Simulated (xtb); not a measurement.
**Geometry relaxation, with input and output: C$_{2}$H$_{6}$BClSi (charge −1) (part 1 of 5)**

The run: geometry relaxation of C$_{2}$H$_{6}$BClSi, charge −1, multiplicity 2. Method and program: GFN2-xTB, ALPB solvent aniline (xtb 6.7.1 later snapshot).

The geometry was optimised with GFN2-xTB/ALPB(aniline).

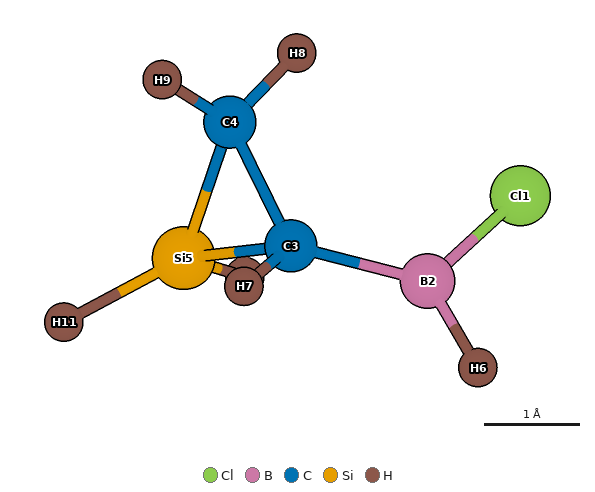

Figure 1. The input geometry (ball-and-stick view, seen at a tilt; atoms are numbered from 1 in the order of the input). Bond lengths as drawn: B–C 1.50 Å, B–Cl 1.75 Å, B–H 1.18 Å, C–C 1.54 Å, C–H 1.08 Å, C–Si 1.86 to 1.96 Å and H–Si 1.45 Å.

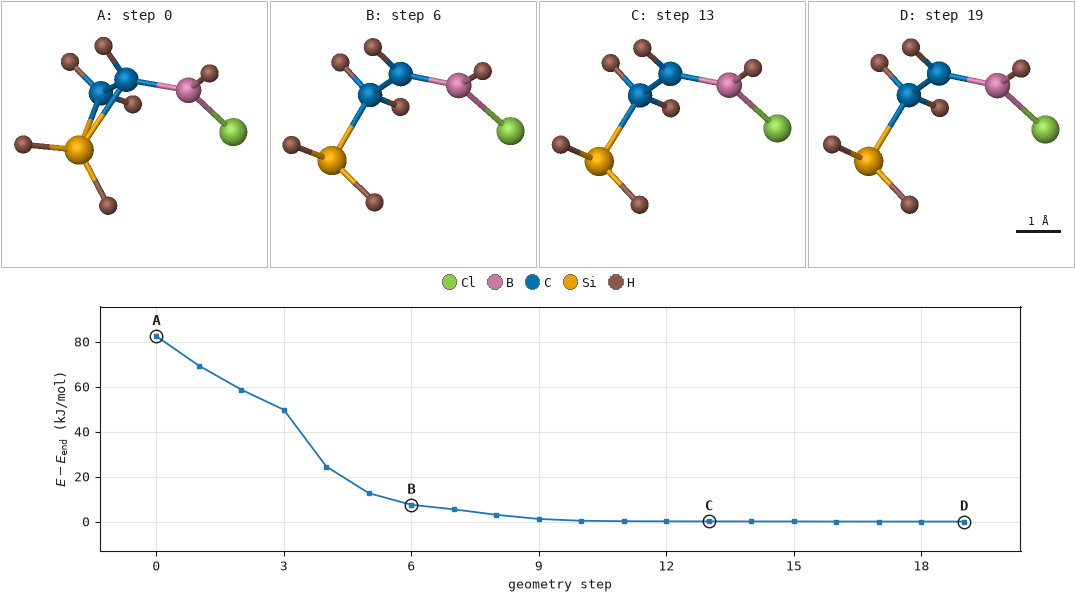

Figure 2. Frames of the relaxation (ball-and-stick view, seen at a tilt) above the curves, on which the letters mark them (steps are counted from 0).

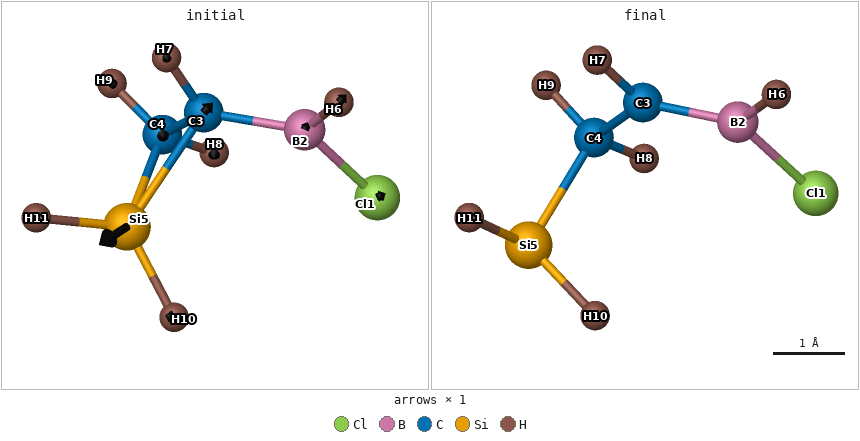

Figure 3. Before (left) and after (right) the relaxation, at one scale (ball-and-stick view, seen at a tilt). The black arrows give the displacements, at true length. The largest move after the best rigid fit is that of Si5, 0.65 Å. By element the largest moves are Si 0.65 Å, C 0.20 Å, H 0.15 Å, Cl 0.14 Å, B 0.12 Å. Distances before and after: C3–Si5 1.960 → 2.654 Å, Cl1–B2 1.746 → 1.832 Å, B2–C3 1.502 → 1.438 Å, C3–C4 1.538 → 1.489 Å. Bonds break: C3–Si5 (1.96 → 2.65 Å). Among the angles that change: C3–C4–Si5 69.6° → 102.3°, H10–Si5–H11 118.8° → 105.7°, C4–Si5–H10 120.4° → 110.9°. After 19 geometry steps the energy has fallen by 82.5 kJ/mol. (Atoms are counted from 1 in the order of the input.)

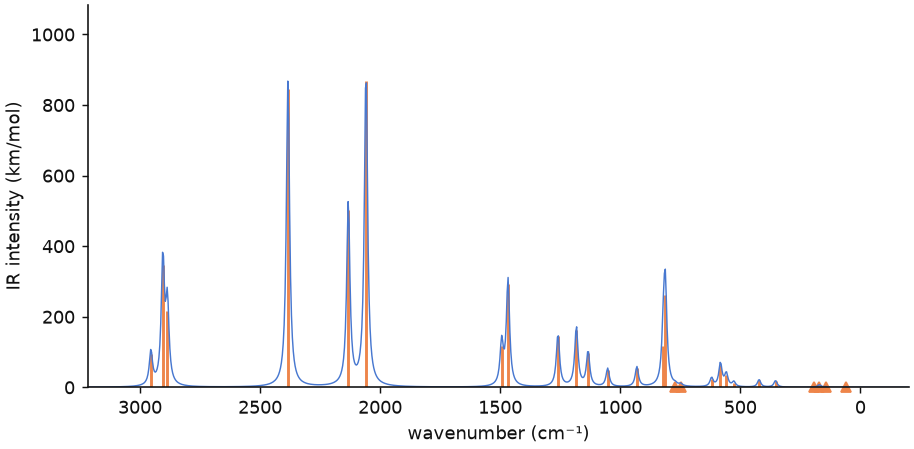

Figure 4. Harmonic infrared spectrum, unscaled: sticks (degenerate modes added up, dark ones marked on the axis) with a Lorentzian envelope of 16 cm⁻¹ full width, scaled to the tallest stick. 27 modes from 59 to 2955 cm⁻¹, none imaginary. The strongest line is at 2059 cm⁻¹ (868 km/mol).

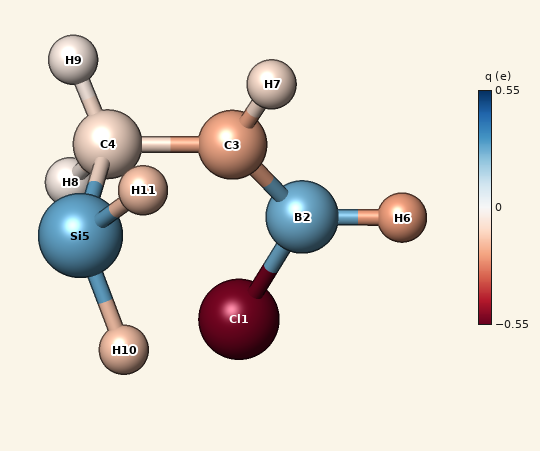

Figure 5. Mulliken charges, as the colour of each atom (ball-and-stick view, seen at an oblique angle; atoms are numbered from 1 in the order of the input). By element: Cl −0.53, B +0.27, C −0.21 to −0.10, Si +0.28 and H −0.23 to −0.04 e.

The input and output of the run follow.

**Input (start.xyz)**
```
11

Cl    -2.51371200     0.54049400    -0.24291400
B     -1.18499800     0.79375300     0.86148400
C      0.08988400     0.01470500     0.70341000
C      0.24300800    -1.21288000    -0.20995500
Si     1.00836600     0.29019000    -1.00559800
H     -1.34807600     1.62410500     1.67905700
H      0.78738200     0.03436400     1.53339100
H     -0.68760100    -1.59156600    -0.61221700
H      0.86055200    -2.00384600     0.19357400
H      0.30872900     1.00090900    -2.05775800
H      2.43645700     0.50978100    -0.84245400
```

Launch command:
```bash
xtb start.xyz --gfn2 --alpb aniline --ohess tight -c -1 --uhf 1 --parallel 1 > xtb.out
```

**What the program printed**
```
* xtb version 6.7.1
   ID    Z sym.   atoms
    1   17 Cl     1
    2    5 B      2
    3    6 C      3, 4
    4   14 Si     5
    5    1 H      6-11

           -------------------------------------------------
          |                Calculation Setup                |
           -------------------------------------------------

          program call               : xtb start.xyz --gfn2 --alpb aniline --ohess tight -c -1 --uhf 1 --parallel 1
          coordinate file            : start.xyz
          omp threads                :                     1

           -------------------------------------------------
          |                 G F N 2 - x T B                 |
           -------------------------------------------------

      * Hamiltonian:
        H0-scaling (s, p, d)           1.850000    2.230000    2.230000
        zeta-weighting                 0.500000
      * Dispersion:
        s8                             2.700000
        a1                             0.520000
        a2                             5.000000
        s9                             5.000000
      * Repulsion:
        kExp                           1.500000    1.000000
        rExp                           1.000000
      * Coulomb:
        alpha                          2.000000
        third order                    shell-resolved
        anisotropic                    true
        a3                             3.000000
        a5                             4.000000
        cn-shift                       1.200000
        cn-exp                         4.000000
        max-rad                        5.000000

      * Solvation model:               ALPB
        Solvent                        aniline
        Parameter file                 internal GFN2-xTB/ALPB
        Dielectric constant                6.8882E+00
        Reference state                gsolv [1 M gas/solution]
        Free energy shift                  2.9724E-03 Eh       1.8652E+00 kcal/mol
        Temperature                        2.9815E+02 K
        Density                            1.0200E+00 kg/L
        Solvent mass                       9.3130E+01 g/mol
        Interaction kernel             P16
        Born radius scaling (c1)           1.4855E+00
        Born radii integrator          GBOBC
        Born offset                        0.0000E+00 a0       0.0000E+00 AA
        H-bond correction              true
        Ion screening                  false
        Surface tension                    1.0000E-05 Eh       1.5569E+01 dyn/cm
        Grid points                               230 per atom

          ...................................................
          :                      SETUP                      :
          :.................................................:
          :  # basis functions                  38          :
          :  # atomic orbitals                  36          :
          :  # shells                           18          :
          :  # electrons                        29          :
          :  max. iterations                   250          :
          :  Hamiltonian                  GFN2-xTB          :
          :  restarted?                      false          :
          :  GBSA solvation                   true          :
          :  PC potential                    false          :
          :  electronic temp.          300.0000000     K    :
          :  accuracy                    1.0000000          :
          :  -> integral cutoff          0.2500000E+02      :
          :  -> integral neglect         0.1000000E-07      :
          :  -> SCF convergence          0.1000000E-05 Eh   :
          :  -> wf. convergence          0.1000000E-03 e    :
          :  Broyden damping             0.4000000          :
          :  net charge                         -1          :
          :  unpaired electrons                  1          :
          ...................................................

 iter      E             dE          RMSdq      gap      omega  full diag
   1    -14.8699169 -0.148699E+02  0.898E+00    1.49       0.0  T
   2    -14.8745863 -0.466949E-02  0.820E+00    2.51       1.0  T
   3    -15.1129272 -0.238341E+00  0.446E+00    1.46       1.0  T
   4    -15.1690011 -0.560739E-01  0.246E+00    1.33       1.0  T
   5    -15.1957517 -0.267506E-01  0.103E+00    1.36       1.0  T
   6    -15.1947642  0.987529E-03  0.923E-01    1.37       1.0  T
   7    -15.1971479 -0.238375E-02  0.490E-01    1.36       1.0  T
   8    -15.1976377 -0.489813E-03  0.367E-01    1.36       1.0  T
   9    -15.1981939 -0.556137E-03  0.921E-02    1.37       1.0  T
  10    -15.1981952 -0.130593E-05  0.775E-02    1.37       1.0  T
  11    -15.1982096 -0.144344E-04  0.369E-02    1.36       1.0  T
  12    -15.1982132 -0.359715E-05  0.248E-02    1.36       1.2  T
  13    -15.1982163 -0.303049E-05  0.520E-03    1.36       5.8  T
  14    -15.1982163 -0.351971E-07  0.263E-03    1.36      11.5  T
  15    -15.1982164 -0.670372E-07  0.309E-04    1.36      97.5  T
  16    -15.1982164  0.276291E-09  0.321E-04    1.36      93.9  T

   *** convergence criteria satisfied after 16 iterations ***

         #    Occupation            Energy/Eh            Energy/eV
      -------------------------------------------------------------
         1        2.0000           -0.9999920             -27.2112
       ...           ...                  ...                  ...
         9        2.0000           -0.3912231             -10.6457
        10        2.0000           -0.3860150             -10.5040
        11        2.0000           -0.3821385             -10.3985
        12        2.0000           -0.3589851              -9.7685
        13        2.0000           -0.3483743              -9.4797
        14        2.0000           -0.2909131              -7.9161
        15        1.0000           -0.1707796              -4.6471 (HOMO)
        16                         -0.1206478              -3.2830 (LUMO)
        17                         -0.1036107              -2.8194
        18                         -0.0670487              -1.8245
        19                         -0.0571168              -1.5542
        20                         -0.0168173              -0.4576
       ...                                ...                  ...
        36                          0.7686537              20.9161
      -------------------------------------------------------------
                  HL-Gap            0.0501318 Eh            1.3642 eV
             Fermi-level           -0.1882800 Eh           -5.1234 eV

 SCC (total)                   0 d,  0 h,  0 min,  0.025 sec
 SCC setup                      ...        0 min,  0.000 sec (  1.427%)
 Dispersion                     ...        0 min,  0.000 sec (  0.212%)
 classical contributions        ...        0 min,  0.000 sec (  0.046%)
 integral evaluation            ...        0 min,  0.001 sec (  4.008%)
 iterations                     ...        0 min,  0.021 sec ( 86.525%)
 molecular gradient             ...        0 min,  0.002 sec (  7.145%)
 printout                       ...        0 min,  0.000 sec (  0.572%)

         :::::::::::::::::::::::::::::::::::::::::::::::::::::
         ::                     SUMMARY                     ::
         :::::::::::::::::::::::::::::::::::::::::::::::::::::
         :: total energy             -15.051819326323 Eh    ::
         :: w/o Gsasa/hb/shift       -15.045775413157 Eh    ::
         :: gradient norm              0.050472923073 Eh/a0 ::
         :: HOMO-LUMO gap              1.364156381060 eV    ::
         ::.................................................::
         :: SCC energy               -15.198207074214 Eh    ::
         :: -> isotropic ES            0.145346424490 Eh    ::
         :: -> anisotropic ES         -0.002440876667 Eh    ::
         :: -> anisotropic XC         -0.005777862163 Eh    ::
         :: -> dispersion             -0.009313226372 Eh    ::
         :: -> Gsolv                  -0.074913714531 Eh    ::
         ::    -> Gelec               -0.068869801364 Eh    ::
         ::    -> Gsasa               -0.007499564247 Eh    ::
         ::    -> Ghb                 -0.001516767833 Eh    ::
         ::    -> Gshift               0.002972418914 Eh    ::
         :: repulsion energy           0.146387747891 Eh    ::
         :: add. restraining           0.000000000000 Eh    ::
         :: total charge              -1.000000000000 e     ::
         :::::::::::::::::::::::::::::::::::::::::::::::::::::

      -----------------------------------------------------------
     |                   =====================                   |
     |                        A N C O P T                        |
     |                   =====================                   |
     |               Approximate Normal Coordinate               |
     |                Rational Function Optimizer                |
      -----------------------------------------------------------

          ...................................................
          :                      SETUP                      :
          :.................................................:
          :   optimization level             tight          :
          :   max. optcycles                   200          :
          :   ANC micro-cycles                  20          :
          :   degrees of freedom                27          :
          :.................................................:
          :   RF solver                   davidson          :
          :   write xtbopt.log                true          :
          :   linear?                        false          :
          :   energy convergence         0.1000000E-05 Eh   :
          :   grad. convergence          0.8000000E-03 Eh/α :
          :   maximum RF displ.          1.0000000          :
          :   Hlow (freq-cutoff)         0.1000000E-01      :
          :   Hmax (freq-cutoff)         5.0000000          :
          :   S6 in model hess.         20.0000000          :
          ...................................................

generating ANC from exact Hessian ...
Using Lindh-Hessian (1995)
 Shifting diagonal of input Hessian by    6.8055639784288576E-003
 Lowest  eigenvalues of input Hessian
    0.000000    0.000000    0.000000    0.000000    0.000000    0.000000
    0.010000    0.011316    0.012394    0.019494    0.021560    0.028796
    0.033629    0.039854    0.044429    0.053956    0.063078    0.079416
 Highest eigenvalues
    0.743105    0.968629    1.054423    1.154968    1.311816    1.421792

........................................................................
.............................. CYCLE    1 ..............................
........................................................................

 iter      E             dE          RMSdq      gap      omega  full diag
   1    -15.1982164 -0.151982E+02  0.117E-04    1.36       0.0  T
   2    -15.1982164  0.570033E-10  0.129E-04    1.36     234.3  T
   3    -15.1982164 -0.884270E-10  0.746E-05    1.36     404.1  T
     SCC iter.                  ...        0 min,  0.001 sec
     gradient                   ...        0 min,  0.002 sec
 * total energy  :   -15.0518193 Eh     change       -0.4358576E-09 Eh
   gradient norm :     0.0504731 Eh/α   predicted     0.0000000E+00 (-100.00%)
   displ. norm   :     0.3072327 α      lambda       -0.7537889E-02
   maximum displ.:     0.1450114 α      in ANC's #8, #1, #12, ...

........................................................................
.............................. CYCLE    2 ..............................
........................................................................
```

The xtb run behind this (11 atoms in its input) needed 0.53 s (wall time) on one thread of Arm Neoverse V1. The host was shared, so the time is rough.
